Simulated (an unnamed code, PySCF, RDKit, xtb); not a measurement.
**C2H6MoO2: which of the isomers drawn lies lowest?**

Which of a sample of isomers of C2H6MoO2 is the most stable in the gas at 298.15 K, and what are its properties? The sample is small against all isomers, and the most stable one of this formula need not be in it. One structure proposed beforehand is put among the starts (marked given), to see whether the search confirms or beats it.

The funnel: GFN2-xTB relaxations, single points with a density functional, relaxations at PBE0-D4/def2-SVP, harmonic vibrations (at GFN2-xTB), and a last energy at a higher level. All values are calculated.

1 further run of the same task is left out (set aside as unsound or not needed).

**1. Candidates**

Isomers were drawn by moving bonds and hydrogen atoms under normal valences; this is a sample, not all of them. O–O, O–halogen and N–halogen bonds and N–N–N chains are not drawn. That gives 1 candidate.

```tsv
label	SMILES	spin
c132	[CH3][Mo]([CH3])(=[O])=[O]	singlet
```

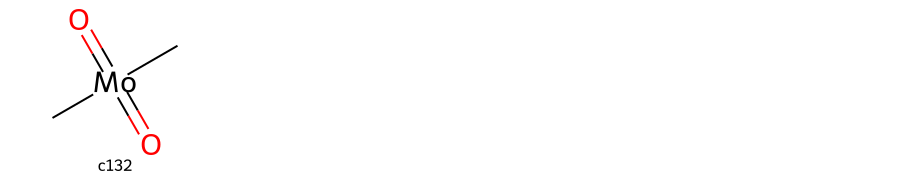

Structural formulas of the candidates.

Candidates are built by distance geometry, with a force field where one applies, in up to four conformers (letters a to d). 6 more come from a given structure, shaken or with two atoms exchanged.

**2. First filter: tight binding**

All 8 starts are relaxed the same way. One of them, c332 (given structure with two atoms exchanged), in full:

The input, start.xyz:

```xyz
11
c332
C      0.897000     2.021900    -0.961200
C      1.526800    -0.891900     0.425800
Mo     0.180200     0.365300    -0.753800
O      0.014500    -0.369300    -2.394100
O     -1.715300     0.467000     0.304400
H     -1.727000    -0.073000     1.223100
H     -1.944300     1.574600     0.547500
H     -2.528200     0.140500    -0.373600
H      2.413000    -1.200000    -0.154000
H      1.015900    -1.783600     0.834300
H      1.932800    -0.308500     1.322200
```

On the command line:

```sh
$ xtb start.xyz --gfn 2 --opt
```

The program printed, shortened:

```text
* xtb version 6.7.1
[...]
          :  # basis functions                  32          :
[...]
          :  # electrons                        32          :
[...]
          :  Hamiltonian                  GFN2-xTB          :
[...]
          :  net charge                          0          :
          :  unpaired electrons                  0          :
[...]
   *** convergence criteria satisfied after 24 iterations ***
[...]
   *** GEOMETRY OPTIMIZATION CONVERGED AFTER 47 ITERATIONS ***
[...]
   *** convergence criteria satisfied after 3 iterations ***
[...]
         ::                     SUMMARY                     ::
         :::::::::::::::::::::::::::::::::::::::::::::::::::::
         :: total energy             -17.392194757533 Eh    ::
         :: gradient norm              0.000484890969 Eh/a0 ::
         :: HOMO-LUMO gap              0.250564996008 eV    ::
         ::.................................................::
         :: SCC energy               -17.535329849782 Eh    ::
         :: -> isotropic ES            0.070857726980 Eh    ::
         :: -> anisotropic ES          0.003858288125 Eh    ::
         :: -> anisotropic XC          0.008859634786 Eh    ::
         :: -> dispersion             -0.007181193828 Eh    ::
         :: repulsion energy           0.143135092249 Eh    ::
         :: add. restraining           0.000000000000 Eh    ::
         :: total charge               0.000000000011 e     ::
         :::::::::::::::::::::::::::::::::::::::::::::::::::::
[...]
        16        1.9844           -0.3655413              -9.9469 (HOMO)
        17        0.0156           -0.3563332              -9.6963 (LUMO)
[...]
     #   Z          covCN         q      C6AA      α(0)
     1   6          0.924    -0.192    41.903    10.841
     2   6          3.671    -0.191    24.524     7.098
     3  42          3.677     0.641   363.399    45.583
     4   8          0.804    -0.475    23.262     6.465
     5   8          1.678    -0.522    23.360     6.525
     6   1          0.805     0.306     0.702     1.316
     7   1          0.961    -0.150     7.687     4.333
     8   1          0.805     0.328     0.643     1.259
     9   1          0.924     0.080     1.978     2.200
    10   1          0.923     0.082     1.955     2.187
    11   1          0.933     0.093     1.850     2.127
[...]
     #   Z sym  total        # sym  WBO       # sym  WBO       # sym  WBO
 ---------------------------------------------------------------------------
     1   6      2.587 --     3      2.337
     2   6      3.927 --     3      1.106     9      0.934    10      0.921
                            11      0.824
     3  42      6.995 --     1      2.337     4      2.194     2      1.106
                             7      0.892     5      0.176    11      0.160
     4   8      2.385 --     3      2.194
     5   8      1.998 --     6      0.898     8      0.872     3      0.176
     6   1      0.906 --     5      0.898
     7   1      0.977 --     3      0.892
     8   1      0.892 --     5      0.872
     9   1      0.994 --     2      0.934
    10   1      0.993 --     2      0.921
    11   1      0.991 --     2      0.824     3      0.160
[...]
molecular dipole:
                 x           y           z       tot (Debye)
 q only:       -0.234      -0.511       1.126
   full:       -0.789      -0.853       1.412       4.649
molecular quadrupole (traceless):
[...]
          | TOTAL ENERGY              -17.392194757533 Eh   |
          | GRADIENT NORM               0.000484890969 Eh/α |
          | HOMO-LUMO GAP               0.250564996008 eV   |
           -------------------------------------------------
[...]
```

**3. The minima found**

8 of the 8 relaxations converged; 6 ended on a minimum already found. 2 distinct structures remain:

```tsv
label	start	SMILES after	spin	energy (kcal/mol)	note
c132b	drawn	[CH3][Mo]([CH3])(=[O])=[O]	singlet	0.0	
c069	altered	[C][MoH]([CH3])[O].[OH2] ‡	singlet	103.6	loosely bound
```

‡ marks the bonded skeleton alone, with all bonds drawn single: no Lewis structure was assigned that passes a check against the bond lengths.

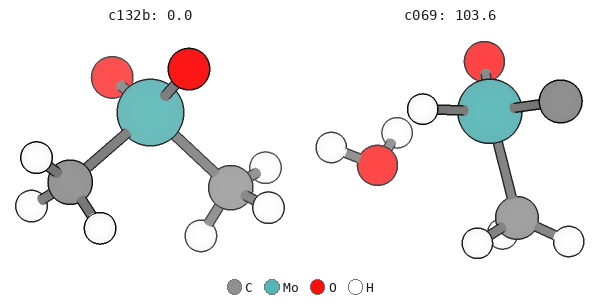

The 2 lowest minima that did not fall apart, with their GFN2-xTB energies in kcal/mol.

**4. Single points on the low minima**

A choice of the minima (the low ones first, few conformers of a pattern, up to a cap) and the lowest that fell apart get a single point at r2SCAN-D4/def2-SVP on the tight-binding geometry, and one at HF/STO-3G for comparison. The lowest singlets are also tried as triplets at the same geometry (label ending in t). The first, c132b:

The input, input.yaml:

```yaml
crystal:
  periodic: [false, false, false]
  atoms:
    - {symbol: C, position_ang: [-0.416249, -0.212705, 1.306843]}
    - {symbol: C, position_ang: [2.058722, 1.533089, -0.121321]}
    - {symbol: Mo, position_ang: [-0.058123, 1.275226, -0.178540]}
    - {symbol: O, position_ang: [-0.365245, 0.568220, -1.621753]}
    - {symbol: O, position_ang: [-0.703048, 2.651166, 0.427711]}
    - {symbol: H, position_ang: [0.289130, -0.017704, 2.140398]}
    - {symbol: H, position_ang: [-1.416024, -0.216330, 1.757615]}
    - {symbol: H, position_ang: [-0.235862, -1.238775, 0.952384]}
    - {symbol: H, position_ang: [2.520345, 1.936775, -1.030846]}
    - {symbol: H, position_ang: [2.509232, 0.530025, 0.025815]}
    - {symbol: H, position_ang: [2.398657, 2.174882, 0.706213]}
basis:
  gaussian:
    orbitals: def2-SVP
output: {orbitals: {seedname: orbitals}}
scf:
  lower_state_search: off
hamiltonian:
  xc: {name: r2SCAN}
  dispersion: d4
```

On the command line:

```sh
$ dft run input.yaml --threads 2 --pin off --max-ram 5220MiB --events-out events.jsonl --progress --plain --runs-dir runs
```

The program printed, shortened:

```text
Warning: RAYON_NUM_THREADS=2 ignored (pool sized by the plan → 2); use --threads N
Functional definition: r2SCAN
  name "r2SCAN"
[...]
1253 factors; their error is unknown
[...]
mean field -8116.36101188 eV, -298.2707657196 hartree, gradient 3.8e-6 eV, S^2 0.000000; 0 other end points of the search recorded, 0 dependent functions left out
reference -8116.36103658 eV, -298.2707666271 hartree; 24, 24 occupied and 93, 93 virtual orbitals, 1253 factors
Total energy: -8116.42265753 eV, -298.2730311552 hartree
Checks for a lower state left out: stability, starts, cluster_reference, orbital_swaps, neighbouring_geometries, increment
```

Wall time 2.5 s (2 threads of Arm Neoverse V2, shared host); peak memory 0.14 GiB.

Relative energies in kcal/mol, each column from its lowest structure that stays in one piece:

```tsv
label	SMILES	spin	GFN2-xTB	HF/STO-3G	r2SCAN-D4/def2-SVP
c132b	[CH3][Mo]([CH3])(=[O])=[O]	singlet	0.0	0.0	0.0
c132bt	[CH3][Mo]([CH3])(=[O])=[O]	triplet	–	–	74.2
c069t	[C][MoH]([CH3])[O].[OH2] ‡	triplet	–	–	133.7
c069	[C][MoH]([CH3])[O].[OH2] ‡	singlet	103.6	184.6	152.6
```

‡ marks the bonded skeleton alone, with all bonds drawn single: no Lewis structure was assigned that passes a check against the bond lengths.

**5. Third filter: density-functional geometries**

3 candidates are relaxed at PBE0-D4/def2-SVP (chosen among the lowest in one piece, with other spins of them). The first, c132b:

input.yaml: that of step 4 with these lines changed.

```diff
@@ -15,9 +15,5 @@
 basis:
-  gaussian:
-    orbitals: def2-SVP
-output: {orbitals: {seedname: orbitals}}
-scf:
-  lower_state_search: off
-hamiltonian:
-  xc: {name: r2SCAN}
-  dispersion: d4
+  gaussian: {orbitals: def2-SVP}
+hamiltonian: {xc: {name: PBE0}, dispersion: d4}
+scf: {lower_state_search: off}
+relax: {f_tol: 0.006}
```

On the command line:

```sh
$ dft run input.yaml --threads 2 --pin off --max-ram 5220MiB --events-out events.jsonl --progress --plain --runs-dir runs
```

The program printed, shortened:

```text
Warning: RAYON_NUM_THREADS=2 ignored (pool sized by the plan → 2); use --threads N
[...]
Functional definition: PBE0
  name "PBE0"
[...]
1306 factors; integrals over basis functions are off by at most 3.3e-4 eV
[...]
mean field -8110.82795607 eV, -298.0674296690 hartree, gradient 3.4e-6 eV, S^2 0.000000; 0 other end points of the search recorded, 0 dependent functions left out
[...]
reference -8110.82800880 eV, -298.0674316067 hartree; 24, 24 occupied and 93, 93 virtual orbitals, 1306 factors
relax step   1: F+E_penalty+E_count = -8111.03999587 eV  Δ(F+E_penalty+E_count) = +0.000e0 eV  max|allowed force component| = 4.717e0 eV/Å  Δτ_max = 0.0000 Å  (18 SCF iters, accepted)
[...]
relax step   4: F+E_penalty+E_count = -8111.69580711 eV  Δ(F+E_penalty+E_count) = -1.259e-2 eV  max|allowed force component| = 2.065e-1 eV/Å  Δτ_max = 0.0428 Å  (23 SCF iters, accepted)
[...]
Atom 2 at     0.072584     1.186656    -0.061741 Å, force    -0.000004    -0.000100     0.000118 eV/Å
Atom 3 at    -0.471234     0.630441    -1.541751 Å, force    -0.000070    -0.000178    -0.000213 eV/Å
Atom 4 at    -0.663238     2.643237     0.302233 Å, force    -0.000015     0.000274     0.000061 eV/Å
Atom 5 at    -0.086466     0.151027     2.388015 Å, force    -0.000101     0.000124     0.000075 eV/Å
Atom 6 at    -1.536666    -0.363280     1.473078 Å, force     0.000094    -0.000124    -0.000072 eV/Å
Atom 7 at     0.028697    -1.177157     1.169099 Å, force     0.000184     0.000122     0.000054 eV/Å
Atom 8 at     2.408869     2.224403    -0.963133 Å, force     0.000023     0.000076     0.000208 eV/Å
Atom 9 at     2.631010     0.533775    -0.418060 Å, force    -0.000008    -0.000009    -0.000179 eV/Å
Atom 10 at     2.503958     1.871286     0.789429 Å, force    -0.000042    -0.000245     0.000036 eV/Å
Dipole moment:     0.488374    -0.343632     0.425923 e Å
Checks for a lower state left out: stability, starts, cluster_reference, orbital_swaps, neighbouring_geometries, increment
```

It took 32 s on 2 threads of Arm Neoverse V2, shared host; peak memory 0.24 GiB.

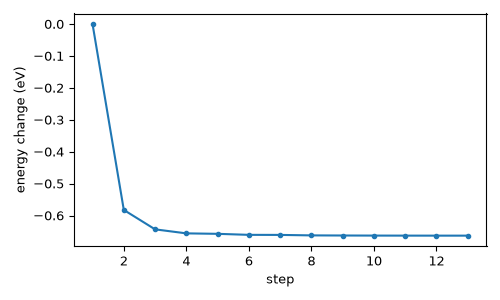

Energy along the run, all evaluated steps.

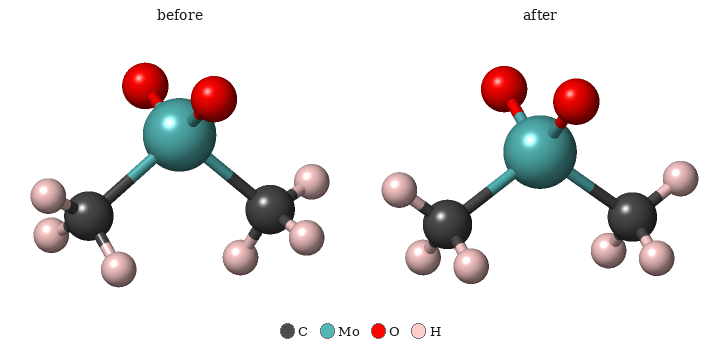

Before and after, at one scale.

After the run. Bond lengths: C1–Mo3 2.096 Å, C2–Mo3 2.096 Å, Mo3–O4 1.672 Å, Mo3–O5 1.672 Å, C1–H6 1.104 Å, C1–H7 1.101 Å, C1–H8 1.104 Å, C2–H9 1.101 Å, C2–H10 1.104 Å, C2–H11 1.104 Å. Some angles: C1–Mo3–C2 112.6°, C1–Mo3–O4 108.6°, C1–Mo3–O5 108.6°, C2–Mo3–O4 108.6°, C2–Mo3–O5 108.6°, O4–Mo3–O5 109.8°, Mo3–C1–H6 108.8°, Mo3–C1–H7 112.2°, Mo3–C1–H8 108.9°, Mo3–C2–H9 112.2°.

**6. After refinement**

```tsv
label	spin	r2SCAN-D4/def2-SVP (kcal/mol)	PBE0-D4/def2-SVP, relaxed (kcal/mol)	time	note
c132b	singlet	0.0	0.0	32 s	
c132bt	triplet	74.2	67.1	2.8 min	
c069t	triplet	133.7	130.4	2 min	rearranged to [C][MoH]([CH3])([O])[OH2] ‡
```

‡ marks the bonded skeleton alone, with all bonds drawn single: no Lewis structure was assigned that passes a check against the bond lengths.

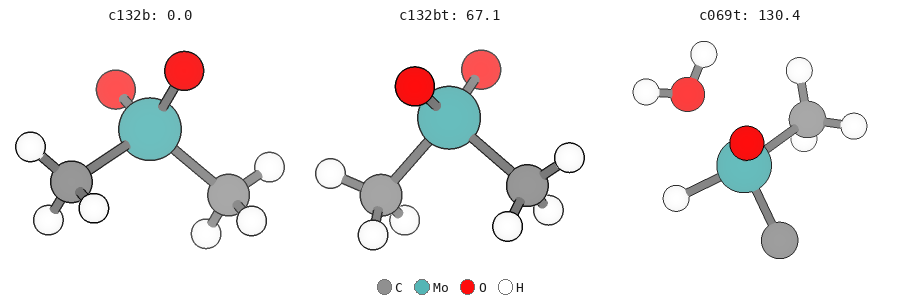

The relaxed structures, with energies at PBE0-D4/def2-SVP in kcal/mol.

**7. Harmonic analysis of the finalists**

The lowest few in one piece go on as finalists. In this search the thermal terms come from GFN2-xTB at its own nearest minimum. The first, c132b:

The input, start.xyz:

```xyz
11
c132b
C     -0.447807    -0.211302     1.410083
C      2.141827     1.494782    -0.182733
Mo     0.072584     1.186656    -0.061741
O     -0.471234     0.630441    -1.541751
O     -0.663238     2.643237     0.302233
H     -0.086466     0.151027     2.388015
H     -1.536666    -0.363280     1.473078
H      0.028697    -1.177157     1.169099
H      2.408869     2.224403    -0.963133
H      2.631010     0.533775    -0.418060
H      2.503958     1.871286     0.789429
```

On the command line:

```sh
$ xtb start.xyz --gfn 2 --ohess tight
```

The program printed, shortened:

```text
* xtb version 6.7.1
[...]
          :  # basis functions                  32          :
[...]
          :  # electrons                        32          :
[...]
          :  Hamiltonian                  GFN2-xTB          :
[...]
          :  net charge                          0          :
          :  unpaired electrons                  0          :
[...]
   *** convergence criteria satisfied after 13 iterations ***
[...]
   *** GEOMETRY OPTIMIZATION CONVERGED AFTER 10 ITERATIONS ***
[...]
   *** convergence criteria satisfied after 3 iterations ***
[...]
         ::                     SUMMARY                     ::
         :::::::::::::::::::::::::::::::::::::::::::::::::::::
         :: total energy             -17.557233152797 Eh    ::
         :: gradient norm              0.000016970144 Eh/a0 ::
         :: HOMO-LUMO gap              2.758634828585 eV    ::
         ::.................................................::
         :: SCC energy               -17.713190939646 Eh    ::
         :: -> isotropic ES            0.108856830475 Eh    ::
         :: -> anisotropic ES          0.003297803816 Eh    ::
         :: -> anisotropic XC          0.003441315237 Eh    ::
         :: -> dispersion             -0.006568029438 Eh    ::
         :: repulsion energy           0.155957786848 Eh    ::
         :: add. restraining           0.000000000000 Eh    ::
         :: total charge               0.000000000000 e     ::
         :::::::::::::::::::::::::::::::::::::::::::::::::::::
[...]
        16        2.0000           -0.4214373             -11.4679 (HOMO)
        17                         -0.3200593              -8.7093 (LUMO)
[...]
molecular dipole:
                 x           y           z       tot (Debye)
 q only:        1.247      -0.878       1.088
   full:        1.436      -1.010       1.252       5.481
molecular quadrupole (traceless):
[...]
          | TOTAL ENERGY              -17.557233152797 Eh   |
          | TOTAL ENTHALPY            -17.476100777328 Eh   |
          | TOTAL FREE ENERGY         -17.516822476137 Eh   |
          | GRADIENT NORM               0.000016975389 Eh/α |
[...]
```

**8. Thermal terms of the finalists**

As xtb prints them, at 298.15 K, with its own treatment of low modes:

```tsv
label	SMILES	spin	lowest mode (cm⁻¹)	zero-point (kcal/mol)	G − E (kcal/mol)
c132b	[CH3][Mo]([CH3])(=[O])=[O]	singlet	61i	45.4	25.4
c132bt	[CH3][Mo]([CH3])(=[O])=[O]	triplet	72	45.3	24.0
c069t	[C][MoH]([CH3])([O])[OH2] ‡	triplet	114	42.5	21.2
```

‡ marks the bonded skeleton alone, with all bonds drawn single: no Lewis structure was assigned that passes a check against the bond lengths.

c132b keeps an imaginary mode, so the thermal terms were not taken at a true minimum.

**9. The final energy**

Each finalist gets a single point at CCSD(T)/def2-SVP.

c132b, CCSD(T)/def2-SVP:

The input, input.yaml:

```yaml
crystal:
  periodic: [false, false, false]
  atoms:
    - symbol: C
      position_ang: [-0.447807, -0.211302, 1.410083]
    - symbol: C
      position_ang: [2.141827, 1.494782, -0.182733]
    - symbol: Mo
      position_ang: [0.072584, 1.186656, -0.061741]
    - symbol: O
      position_ang: [-0.471234, 0.630441, -1.541751]
    - symbol: O
      position_ang: [-0.663238, 2.643237, 0.302233]
    - symbol: H
      position_ang: [-0.086466, 0.151027, 2.388015]
    - symbol: H
      position_ang: [-1.536666, -0.363280, 1.473078]
    - symbol: H
      position_ang: [0.028697, -1.177157, 1.169099]
    - symbol: H
      position_ang: [2.408869, 2.224403, -0.963133]
    - symbol: H
      position_ang: [2.631010, 0.533775, -0.418060]
    - symbol: H
      position_ang: [2.503958, 1.871286, 0.789429]
basis:
  gaussian:
    orbitals: def2-SVP
correlation:
  method: ccsd_t
  frozen_orbitals: {C: 1, H: 0, Mo: 0, O: 1}
```

On the command line:

```sh
$ dft run input.yaml --threads 2 --pin off --max-ram 5220MiB --events-out events.jsonl --progress --plain --runs-dir runs
```

The program printed, shortened:

```text
Warning: RAYON_NUM_THREADS=2 ignored (pool sized by the plan → 2); use --threads N
Functional definition: HF
  name "HF"
[...]
1191 factors; integrals over basis functions are off by at most 1.2e-3 eV
[...]
mean field -8061.78639361 eV, -296.2651854900 hartree, gradient 2.9e-6 eV, S^2 0.000000; 0 other end points of the search recorded, 0 dependent functions left out
4 core orbitals not correlated: weight in the atoms' cores, before any rotation towards them, 1.000 or more for the frozen orbitals, at most 0.000 for the correlated occupied ones
reference -8061.78639361 eV, -296.2651854900 hartree; 20, 20 occupied and 93, 93 virtual orbitals, 1191 factors
second order -31.04973457 eV of doubles, -0.00000000 eV of singles
cycle   1  -27.35954762 eV  change     3.7e0 eV  update   3.3e-1
[...]
cycle  12  -29.77203352 eV  change    4.2e-5 eV  update   2.8e-5
perturbative correction -1.62471903 eV, -0.0597073230 hartree
Total energy: -8093.18314615 eV, -297.4189948646 hartree
```

It took 29 s on 2 threads of Arm Neoverse V2, shared host; peak memory 0.79 GiB.

**10. c132b at MP2/def2-TZVPP**

The input, input.yaml:

```yaml
crystal:
  periodic: [false, false, false]
  atoms:
    - {symbol: C, position_ang: [-0.447807, -0.211302, 1.410083]}
    - {symbol: C, position_ang: [2.141827, 1.494782, -0.182733]}
    - {symbol: Mo, position_ang: [0.072584, 1.186656, -0.061741]}
    - {symbol: O, position_ang: [-0.471234, 0.630441, -1.541751]}
    - {symbol: O, position_ang: [-0.663238, 2.643237, 0.302233]}
    - {symbol: H, position_ang: [-0.086466, 0.151027, 2.388015]}
    - {symbol: H, position_ang: [-1.536666, -0.363280, 1.473078]}
    - {symbol: H, position_ang: [0.028697, -1.177157, 1.169099]}
    - {symbol: H, position_ang: [2.408869, 2.224403, -0.963133]}
    - {symbol: H, position_ang: [2.631010, 0.533775, -0.418060]}
    - {symbol: H, position_ang: [2.503958, 1.871286, 0.789429]}
basis:
  gaussian: {orbitals: def2-TZVPP}
total_charge: 0
correlation: {method: mp2, frozen_orbitals: {C: 1, H: 0, Mo: 0, O: 1}}
```

On the command line:

```sh
$ dft run input.yaml --threads 2 --pin off --max-ram 5220MiB --events-out events.jsonl --progress --plain --runs-dir runs
```

The program printed:

```text
Warning: RAYON_NUM_THREADS=2 ignored (pool sized by the plan → 2); use --threads N
[... 2 set-up lines as earlier in the session ...]
  exchange = exact_x
  correlation = 0
1630 factors; integrals over basis functions are off by at most 1.3e-3 eV
mean field evaluation 1: about -8058.4548 eV, gradient 7.9e1 eV
mean field evaluation 2: about -8058.7401 eV, gradient 8.0e1 eV
mean field evaluation 4: about -8070.1140 eV, gradient 1.0e1 eV
mean field evaluation 8: about -8070.4200 eV, gradient 1.3e0 eV
mean field evaluation 16: about -8070.4260 eV, gradient 1.9e-6 eV
mean field -8070.42598761 eV, -296.5826847134 hartree, gradient 1.9e-6 eV, S^2 0.000000; 0 other end points of the search recorded, 0 dependent functions left out
4 core orbitals not correlated: weight in the atoms' cores, before any rotation towards them, 1.000 or more for the frozen orbitals, at most 0.000 for the correlated occupied ones
reference -8070.42598761 eV, -296.5826847134 hartree; 20, 20 occupied and 240, 240 virtual orbitals, 1630 factors
second order -39.77841446 eV of doubles, -0.00000000 eV of singles
Total energy: -8110.20440207 eV, -298.0445144820 hartree
```

Wall time 7.5 s (2 threads of Arm Neoverse V2, shared host); peak memory 0.68 GiB.

(Part 1 of 2 ends here.)
